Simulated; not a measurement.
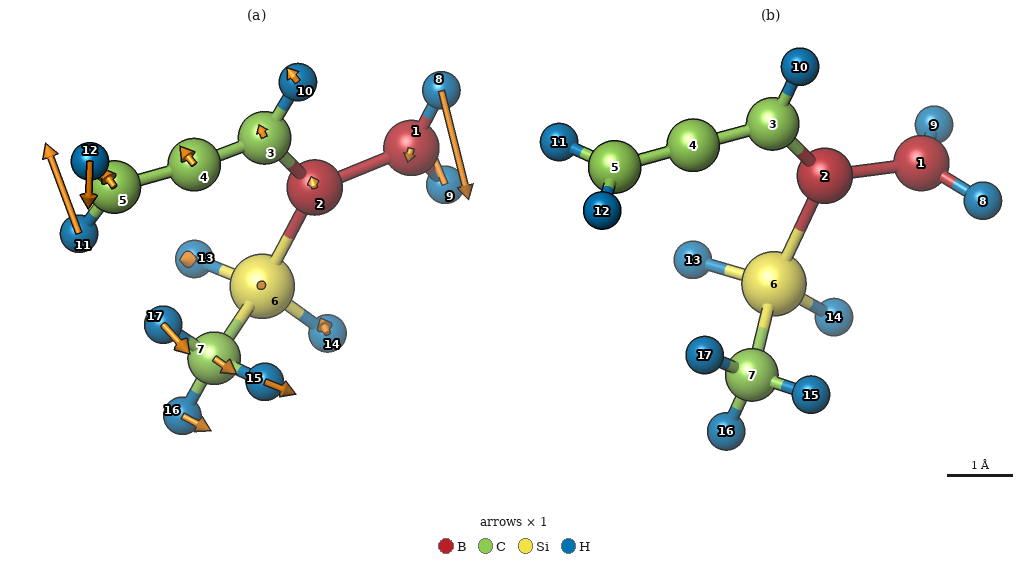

The structure of C₄H₁₀B₂Si before (left) and after (right) a relaxation, at one scale. The orange arrows give the displacements, at their true length.

Style: ball-and-stick. Shown at a tilt.

The run was meant to prepare an end point of a later path (torsion) calculation, from a guessed geometry; whether the relaxed structure still is that end point isn't judged here.

All numbers below come from RKS B3LYP/6-31G*.

Input
```yaml
crystal:
  periodic: [false, false, false]
  atoms:
    - { symbol: B, position_ang: [1.5091, -0.9499, 2.1415] }
    - { symbol: B, position_ang: [0.8689, -0.4217, 0.656] }
    - { symbol: C, position_ang: [0.753, -1.4546, -0.5303] }
    - { symbol: C, position_ang: [0.3312, -1.1283, -1.6697] }
    - { symbol: C, position_ang: [-0.2712, -0.8257, -2.8295] }
    - { symbol: Si, position_ang: [0.1278, 1.3922, 0.4979] }
    - { symbol: C, position_ang: [0.63188, 2.08624, -1.13016] }
    - { symbol: H, position_ang: [1.9027, -1.9888, 2.2659] }
    - { symbol: H, position_ang: [1.4802, -0.1355, 3.0822] }
    - { symbol: H, position_ang: [1.169, -2.4568, -0.3477] }
    - { symbol: H, position_ang: [-0.8449, 0.101, -2.8866] }
    - { symbol: H, position_ang: [-0.1321, -1.4627, -3.6488] }
    - { symbol: H, position_ang: [-1.32075, 1.38113, 0.55216] }
    - { symbol: H, position_ang: [0.65335, 2.23447, 1.54867] }
    - { symbol: H, position_ang: [1.75746, 2.1246, -1.21757] }
    - { symbol: H, position_ang: [0.19543, 3.13898, -1.24513] }
    - { symbol: H, position_ang: [0.23148, 1.47844, -1.95406] }
basis:
  gaussian: { orbitals: "6-31G*" }
hamiltonian:
  xc: b3lyp
relax:
  f_tol: 0.015
  max_steps: 40
```

Run as
```bash
dft run input.yaml --threads 2 --pin off --max-ram 3072MiB --backend cpu --events-out ev --progress --plain --runs-dir out
```

**What changed between the two?**

Over 33 accepted moves (35 points after the start) the energy falls by 61.4 kcal/mol. The largest force component goes from 4.8 to 0.0081 eV/Å. The line search rejected the trial steps at points 20, 34 of the run, counted from 0. The atom that moves furthest after the best rigid fit is H8 (1.76 Å). By element the largest moves are H 1.76 Å, C 0.46 Å, B 0.24 Å, Si 0.13 Å. Some distances before and after: B2–Si6 1.966 → 2.060 Å, B1–H8 1.118 → 1.203 Å, B1–B2 1.702 → 1.628 Å, C3–C4 1.258 → 1.322 Å. Among the angles between lasting bonds that change: B1–B2–C3 118.7° → 132.3°, B1–B2–Si6 119.9° → 106.4°, H8–B1–H9 122.2° → 115.3°. Among other motions, groups turn about B1–B2 by about 90°, B2–Si6 by about 20°. The run took 3.4 min on 2 threads of Arm Neoverse V1 (shared host), peak memory 0.37 GiB.
